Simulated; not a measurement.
# CaMg2PN (built on the sites of a database entry of CaMg2N2): phonons and vibrational spectra

Wanted: phonon frequencies of CaMg2PN (built on the sites of a database entry of CaMg2N2) and what follows from them.

Method: DFT PBEsol, scalar-relativistic, plane waves, norm-conserving pseudopotentials.

The structure was built from a prototype and need not be the compound's stable phase.

### Step 1. The starting structure

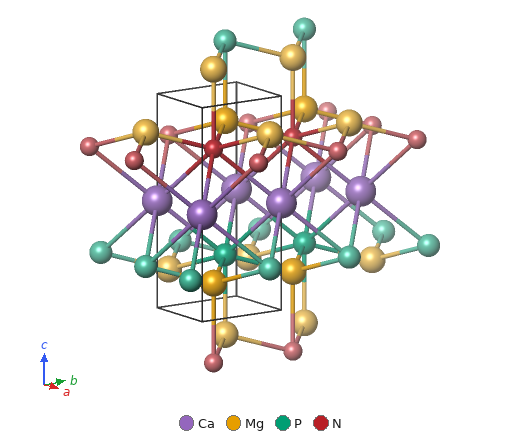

The cell as given, slightly off an axis (calcium purple, magnesium orange, phosphorus teal, nitrogen red). 1×2×1 cells are drawn. Some periodic images of atoms are drawn too.

### Step 2. Coarse relaxation

The start is far from rest, so a relaxation with loose tolerances brings it close first.

input.yaml reads:

```yaml
crystal:
  lattice:
    - [3.60432, 0.0, 0.0]
    - [-1.80216, 3.12143, 0.0]
    - [0.0, 0.0, 6.17441]
  atoms:
    - { symbol: Ca, position: [0.0, 0.0, 0.5] }
    - { symbol: Mg, position: [0.33333333, 0.66666667, 0.8599052] }
    - { symbol: Mg, position: [0.66666667, 0.33333333, 0.1400948] }
    - { symbol: P, position: [0.33333333, 0.66666667, 0.23250568] }
    - { symbol: "N", position: [0.66666667, 0.33333333, 0.76749432] }
kpoints:
  mp_grid: { grid: [6, 6, 4] }
hamiltonian:
  xc: pbesol
  pseudopotentials: { kind: nc }
scf:
  occupations: { method: gaussian, width: 0.1 }
output:
  forces: true
  stress: true
  eigenvalues: true
relax:
  adjacent_minimum: "off"
  f_tol: 0.05
  max_steps: 80
  cell: { stress_tol: 0.5 }
```

On the command line:

```console
$ dft run input.yaml --threads 8 --pin off --max-ram 14336MiB --backend cpu --events-out ev --progress --plain --runs-dir out
```

Numbers of over 12 decimals in the logs are rounded to 6 here.

What it wrote:

```text
The last accepted step is kept in <dir> (removed where the run ends without a failure and the disk answers)
Engine: dft, aarch64-unknown-linux-gnu
Pseudopotentials: kind: nc
Pseudopotential: Ca, nc, valence charge 10, recommended cutoff 925.187132 eV (normal), Ca.nc.paw (PseudoDojo's, or run here from an input of PseudoDojo's: the run reads no file of this project's for it)
[...]
cell:  # Å, volume = 84.9834 Å³
    - [3.895655, 0, 0]
    - [-1.947828, 3.373736, 0]
    - [0, 0, 6.466100]
  atoms:
    - { symbol: Ca, position: [0, 0, 0.521309] }
    - { symbol: Mg, position: [0.333333, 0.666667, 0.839925] }
    - { symbol: Mg, position: [0.666667, 0.333333, 0.106814] }
    - { symbol: P, position: [0.333333, 0.666667, 0.258843] }
    - { symbol: N, position: [0.666667, 0.333333, 0.773110] }
[key lines of the parts left out:]
SCF converged after 5 iterations
Free energy (F): -4752.551244 eV
Fermi energy:    7.778055 eV
P = ⅓ Tr σ = -0.0385 GPa (-0.385 kbar)
```

Wall time 22 s (8 threads of Arm Neoverse V2, shared host); peak memory 0.83 GiB.

The steps of the relaxation:

| step | energy less that of the first step (eV) | largest force component (eV/Å) | pressure (GPa) | volume (Å³) |
| --- | --- | --- | --- | --- |
| 1 | 0.0000 | 3.2456 | 29.67 | 69.47 |
| 2 | -1.5179 | 2.2383 | 12.28 | 76.12 |
| 3 | -1.9527 | 0.9559 | 2.55 | 82.19 |
| 4 | -2.0222 | 0.3329 | -0.52 | 84.44 |
| 5 | -2.0336 | 0.1836 | -0.01 | 83.83 |
| 6 | -2.0358 | 0.0997 | -0.03 | 84.03 |
| 7 | -2.0365 | 0.0177 | -0.04 | 84.02 |
| 8* | -2.0664 | 0.0162 | 0.87 | 84.02 |
| 9 | -2.0685 | 0.0504 | 0.27 | 84.73 |
| 10 | -2.0689 | 0.0153 | -0.04 | 84.98 |
| 11* | -2.0690 | 0.0154 | -0.04 | 84.98 |

Relaxation steps marked * repeat the geometry before them on a plane-wave basis chosen anew for their cell, so energy and pressure can jump there.

Forces are held to the 6 operations that the run works with; a distortion that breaks them can't arise in this run.

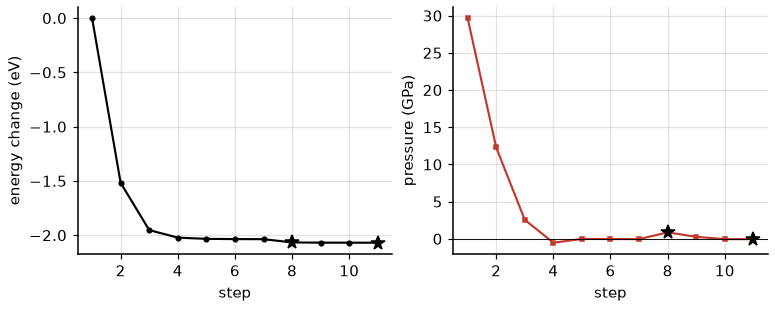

Energy and pressure along the relaxation. Stars mark steps on a basis chosen anew.

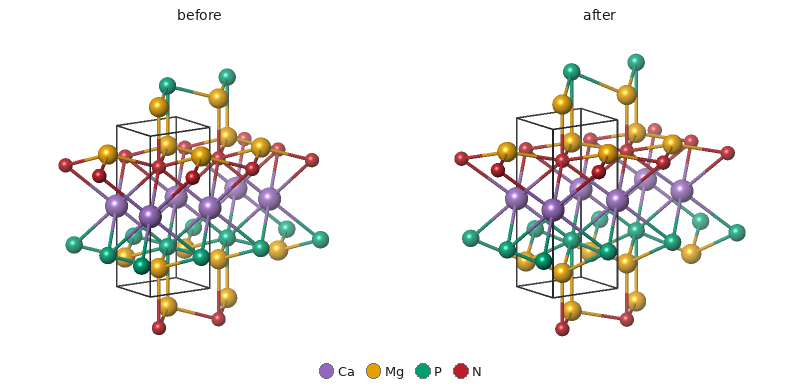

The structure before and after the relaxation, drawn at the same scale.

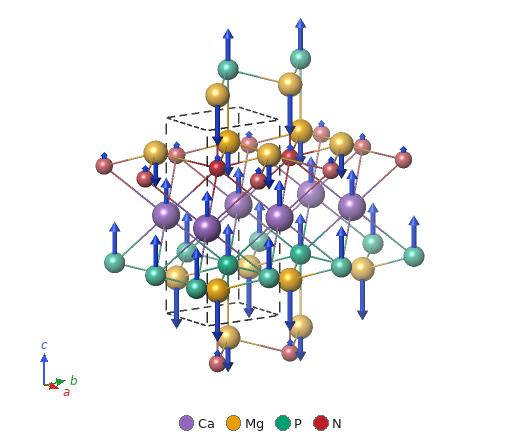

Displacements in the relaxation, exaggerated, measured against the changing cell; the longest in the cell stands for 0.22 Å. 1×2×1 cells are drawn. Some periodic images of atoms are drawn too.

| conventional cell, symmetrised | before | after | change |
| --- | --- | --- | --- |
| a (Å) | 3.604 | 3.896 | +8.1 % |
| b (Å) | 3.604 | 3.896 | +8.1 % |
| c (Å) | 6.174 | 6.466 | +4.7 % |
| volume (Å³/atom) | 13.89 | 17.00 | +22.3 % |

The atoms that moved most (Å, as changes of fractional coordinates times the final cell):

| atom | dx | dy | dz | length |
| --- | --- | --- | --- | --- |
| Mg3 | 0.000 | 0.000 | -0.215 | 0.215 |
| P4 | 0.000 | 0.000 | 0.170 | 0.170 |
| Ca1 | 0.000 | 0.000 | 0.138 | 0.138 |
| Mg2 | 0.000 | 0.000 | -0.129 | 0.129 |
| N5 | 0.000 | 0.000 | 0.036 | 0.036 |

The relaxed structure:

```
Ca Mg P N
1.0
     3.89566    0.00000    0.00000
    -1.94783    3.37374    0.00000
     0.00000    0.00000    6.46610
Ca Mg P N
1 2 1 1
Direct
  0.00000 0.00000 0.52131
  0.33333 0.66667 0.83993
  0.66667 0.33333 0.10681
  0.33333 0.66667 0.25884
  0.66667 0.33333 0.77311
```

A gap read on the k-mesh alone can miss the band edges.

This step gave:

- pressure: -0.03851 GPa
- volume per atom: 17.00 Å³
- gap on the k-mesh: 0.7748 eV
- direct gap on mesh: 0.7748 eV

In this step the volume went from 13.89 to 17.00 Å³/atom.

### Step 3. Relaxation

The cell and atoms are relaxed, since residual forces and stress would shift the frequencies.

input.yaml reads:

```yaml
crystal:
  lattice:
    - [3.8956550893, 0.0, 0.0]
    - [-1.9478275446, 3.3737362717, 0.0]
    - [0.0, 0.0, 6.4660995634]
  atoms:
    - { symbol: Ca, position: [0.0, 0.0, 0.5213087464] }
    - { symbol: Mg, position: [0.3333333333, 0.6666666667, 0.8399250375] }
    - { symbol: Mg, position: [0.6666666667, 0.3333333333, 0.1068135573] }
    - { symbol: P, position: [0.3333333333, 0.6666666667, 0.25884301] }
    - { symbol: "N", position: [0.6666666667, 0.3333333333, 0.7731096487] }
kpoints:
  mp_grid: { grid: [9, 9, 4] }
hamiltonian:
  xc: pbesol
  pseudopotentials: { kind: nc }
scf:
  occupations: { method: gaussian, width: 0.02 }
output:
  forces: true
  stress: true
  eigenvalues: true
  write_density: true
  write_potential: true
  elf: true
  volumetric_format: npy
relax:
  adjacent_minimum: "off"
  f_tol: 0.005
  max_steps: 80
  cell: { stress_tol: 0.05 }
```

What it wrote:

```text
[...]
Crystal: 5 atoms, lattice volume = 84.983 Å³
Basis set: ecut = 1142.878222 eV, 7523 PW (Γ), exchange–correlation on 90×90×144 points (8 copies of the dense FFT grid, shifted against one another)
Bands: 25, of which v1, the nominal top of the filled ones, is band 20 counted from 1 (19 counted from 0)
Symmetry: 6 space group operations
[...]
k-points: 43 of 324 (time reversal used)
[...]
SCF iter   1: F=—  HF=-4753.869379 eV  |F-HF|=—  |Δ(HF+E_count)|=         —  Δρ=5.08e-2  dr2=4.85e0  ethr=3.10e-3  ⟨swp⟩=11.0  Hψ=7457  notcnv=0
[...]
SCF iter   9: F=-4752.555939 eV  HF=-4752.555939 eV  |F-HF|=3.10e-9  |Δ(HF+E_count)|=   5.58e-8  Δρ=5.30e-6  dr2=2.16e-8  ethr=2.50e-10  ⟨swp⟩=20.8  Hψ=9749  notcnv=0
SCF 1 converged in 9 iterations: F = -4752.555939 eV  dr2 = 2.16e-8
relax step   1: F+E_penalty+E_count = -4752.55593921 eV  Δ(F+E_penalty+E_count) = +0.000e0 eV  max|allowed force component| = 9.746e-3 eV/Å  Δτ_max = 0.0000 Å  P = -0.052 GPa  Ω = 84.983 Å³  (9 SCF iters, dr2 threshold 1.00e-7 eV, accepted)
Crystal: 5 atoms, lattice volume = 84.979 Å³
Basis set: ecut = 1142.878222 eV, 7499 PW (Γ), exchange–correlation on 90×90×144 points (8 copies of the dense FFT grid, shifted against one another)
[...]
SCF iter   5: F=-4752.555935 eV  HF=-4752.555935 eV  |F-HF|=7.15e-10  |Δ(HF+E_count)|=   4.32e-8  Δρ=4.83e-6  dr2=1.23e-8  ethr=3.14e-11  ⟨swp⟩=9.3  Hψ=7789  notcnv=0
SCF 2 converged in 5 iterations: F = -4752.555935 eV  dr2 = 1.23e-8
relax step   2: F+E_penalty+E_count = -4752.55593488 eV  Δ(F+E_penalty+E_count) = +4.328e-6 eV  max|allowed force component| = 2.114e-2 eV/Å  Δτ_max = 0.0034 Å  P = -0.013 GPa  Ω = 84.979 Å³  energy of the carried Pulay correction = +6.246e-7 eV  (5 SCF iters, dr2 threshold 1.26e-8 eV, rejected (line search))
Crystal: 5 atoms, lattice volume = 84.955 Å³
[...]
SCF iter   7: F=-4752.555971 eV  HF=-4752.555971 eV  |F-HF|=9.09e-13  |Δ(HF+E_count)|=  6.37e-12  Δρ=8.85e-8  dr2=8.47e-12  ethr=1.00e-12  ⟨swp⟩=7.9  Hψ=5466  notcnv=0
SCF 3 converged in 7 iterations: F = -4752.555971 eV  dr2 = 8.47e-12
relax step   3: F+E_penalty+E_count = -4752.55597143 eV  Δ(F+E_penalty+E_count) = -3.222e-5 eV  max|allowed force component| = 4.017e-3 eV/Å  Δτ_max = 0.0013 Å  P = -0.008 GPa  Ω = 84.955 Å³  energy of the carried Pulay correction = +3.674e-6 eV  (7 SCF iters, accepted)
[...]
SCF iter   9: F=-4752.555968 eV  HF=-4752.555968 eV  |F-HF|=3.73e-11  |Δ(HF+E_count)|=  1.55e-11  Δρ=2.94e-7  dr2=4.95e-11  ethr=1.00e-12  ⟨swp⟩=6.6  Hψ=5028  notcnv=0
SCF 4 converged in 9 iterations: F = -4752.555968 eV  dr2 = 4.95e-11
relax step   4: F+E_penalty+E_count = -4752.55596778 eV  Δ(F+E_penalty+E_count) = +3.657e-6 eV  max|allowed force component| = 4.020e-3 eV/Å  Δτ_max = 0.0000 Å  P = -0.008 GPa  Ω = 84.955 Å³  stress off target by 1.02e-2 GPa  SCF on the basis re-selected at this cell (its energy is not comparable with the rows above)  (9 SCF iters)
basis re-selected at this cell: Δ(F+E_penalty+E_count) = +3.657e-6 eV, ΔP = -0.000 GPa vs the last step (what re-selecting the basis moved, of the pressure what is left beyond the Pulay correction that the steps carried, after the strain that the cell walked since its last selection, with what the two solves' SCF thresholds leave and, on support functions, any second-order correction that the steps lacked; it is no m [...]
SCF converged after 9 iterations
Free energy (F): -4752.555968 eV
[...]
Internal energy: -4752.555968 eV  (E = F + TS)
E sigma→0 (E₀):  -4752.555968 eV
Fermi energy:    7.777156 eV
[...]
--- Forces (eV/Å), atoms counted from 1 ---
  atom   1  Ca     0.00000000    -0.00000000    -0.00136463
  atom   2  Mg    -0.00000000     0.00000000     0.00020336
  atom   3  Mg     0.00000000    -0.00000000     0.00401106
  atom   4  P     -0.00000000     0.00000000    -0.00099132
  atom   5  N      0.00000000    -0.00000000    -0.00190223
  max |Σ_I F_I| component: 4.38e-5 eV/Å
--- Stress (GPa, compression-positive) ---
       -0.010239       0.000000       0.000000
        0.000000      -0.010239      -0.000000
        0.000000      -0.000000      -0.002559
  P = ⅓ Tr σ = -0.0077 GPa (-0.077 kbar)
--- Band table (eV; the first three rows and the last of 43) ---
  k-point 0: bands = [... 16 lower, 5.8276, 6.8822, 7.3873, 7.3873, 8.1666, 10.6678, 11.1464, 11.1464, ... 1 higher]
  k-point 1: bands = [... 16 lower, 5.8585, 5.8989, 7.3113, 7.3113, 9.0414, 10.7036, 11.0456, 11.0456, ... 1 higher]
  k-point 2: bands = [... 16 lower, 5.8919, 5.8919, 7.2348, 7.2348, 9.6450, 10.7771, 10.9562, 10.9562, ... 1 higher]
  k-point 42: bands = [... 16 lower, 4.3068, 4.8093, 5.8747, 6.0617, 10.1675, 10.6670, 11.1056, 12.1043, ... 1 higher]
--- Relaxed structure (3 steps of the walk, 2 accepted, 1 SCFs on fresh bases) ---
[...]
cell:  # Å, volume = 84.9551 Å³
    - [3.894199, -2.8856739936748345e-11, 0]
    - [-1.947100, 3.372475, 0]
    - [0, 0.0, 6.468782]
  atoms:
    - { symbol: Ca, position: [0, 0, 0.521132] }
    - { symbol: Mg, position: [0.333333, 0.666667, 0.840082] }
    - { symbol: Mg, position: [0.666667, 0.333333, 0.106730] }
    - { symbol: P, position: [0.333333, 0.666667, 0.258738] }
    - { symbol: N, position: [0.666667, 0.333333, 0.773317] }
```

It took 18 s on 8 threads; peak memory 0.92 GiB; 2.3 min of CPU time.

Little changed from the start: no atom moved by 0.005 Å and no cell edge by 0.1 %.

Numbers from this step:

```
pressure           : -0.007679 GPa
gap on the k-mesh  : 0.7793 eV
volume per atom    : 16.99 Å³
direct gap on mesh : 0.7793 eV
```

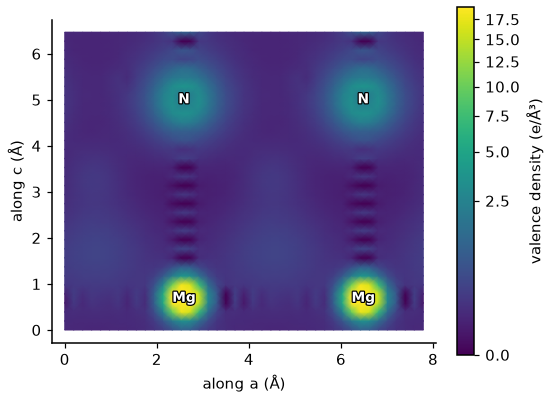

Valence density in the ac plane at fractional y = 0.333, with atoms of Mg and N within 0.2 Å of it. It is the smooth field of the valence electrons, not physical close to the nuclei. The colour scale is stretched toward low values.

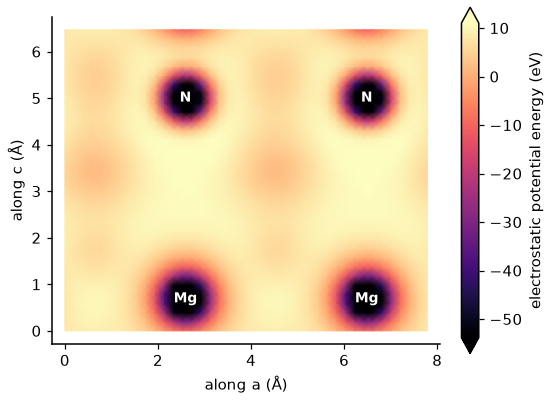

Electrostatic potential energy in the ac plane at fractional y = 0.333, with atoms of Mg and N within 0.2 Å of it. With pseudopotentials it is smooth inside the atoms' cores, unlike the true potential.

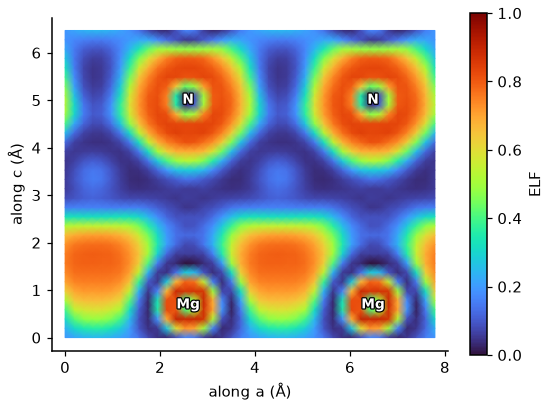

ELF in the ac plane at fractional y = 0.333, with atoms of Mg and N within 0.2 Å of it. It is the smooth field of the valence electrons, not physical close to the nuclei.

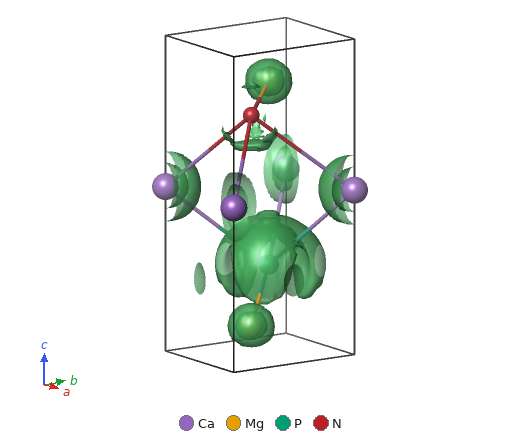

Surface of ELF = 0.84.

In this step the volume went from 17.00 to 16.99 Å³/atom.

### Step 4. Relaxing to small forces for the phonons

Phonons need a cell at rest on their own settings, so the relaxation is repeated with tight tolerances on forces and stress, using the mesh and the filling of the phonon run that follows.

input.yaml reads:

```yaml
crystal:
  lattice:
    - [3.8941991653, 0.0, 0.0]
    - [-1.9470995826, 3.3724754046, 0.0]
    - [0.0, 0.0, 6.4687819553]
  atoms:
    - { symbol: Ca, position: [0.0, 0.0, 0.5211319505] }
    - { symbol: Mg, position: [0.3333333333, 0.6666666667, 0.8400820961] }
    - { symbol: Mg, position: [0.6666666667, 0.3333333333, 0.1067304055] }
    - { symbol: P, position: [0.3333333333, 0.6666666667, 0.2587383814] }
    - { symbol: "N", position: [0.6666666667, 0.3333333333, 0.7733171665] }
kpoints:
  mp_grid: { grid: [9, 9, 4] }
hamiltonian:
  xc: pbesol
  pseudopotentials: { kind: nc }
scf:
  occupations: { method: fixed }
output:
  forces: true
  stress: true
  eigenvalues: true
relax:
  adjacent_minimum: "off"
  f_tol: 0.001
  max_steps: 60
  cell: { stress_tol: 0.01 }
```

What it wrote:

```text
[...]
Crystal: 5 atoms, lattice volume = 84.955 Å³
Basis set: ecut = 1142.878222 eV, 7499 PW (Γ), exchange–correlation on 90×90×144 points (8 copies of the dense FFT grid, shifted against one another)
Bands: 25, of which v1, the nominal top of the filled ones, is band 20 counted from 1 (19 counted from 0)
Symmetry: 6 space group operations
[...]
cell:  # Å, volume = 84.9459 Å³
    - [3.894014, -2.886615122016246e-11, 0]
    - [-1.947007, 3.372315, 0]
    - [0, 0, 6.468696]
  atoms:
    - { symbol: Ca, position: [0, 0, 0.521115] }
    - { symbol: Mg, position: [0.333333, 0.666667, 0.840077] }
    - { symbol: Mg, position: [0.666667, 0.333333, 0.106776] }
    - { symbol: P, position: [0.333333, 0.666667, 0.258738] }
    - { symbol: N, position: [0.666667, 0.333333, 0.773293] }
[key lines of the parts left out:]
SCF converged after 10 iterations
Free energy (F): -4752.555969 eV
Fermi energy:    7.387905 eV
P = ⅓ Tr σ = 0.0005 GPa (0.005 kbar)
```

Run time: 22 s. Hardware: 8 threads; peak memory 0.93 GiB.

Little changed from the start: no atom moved by 0.005 Å and no cell edge by 0.1 %.

Numbers from this step:

```yaml
pressure: 4.88e-4 GPa
gap_on_the_k_mesh: 0.7806 eV
direct_gap_on_mesh: 0.7806 eV
```

The largest force component left is 0.56 meV/Å and the pressure is 0.000 GPa, within the tolerances set. The cell now holds 16.99 Å³/atom.

[end of part 1 of 3]

[Logs are printed without paths, hosts, clocks, repeated set-up lines and the standing remarks that a program may print on its own settings, such as how far it seeks lower states.]

[Hosts, paths, dates, database ids (printed as entryN), source tags and the programs' standing remarks are cut or masked in the printed files.]
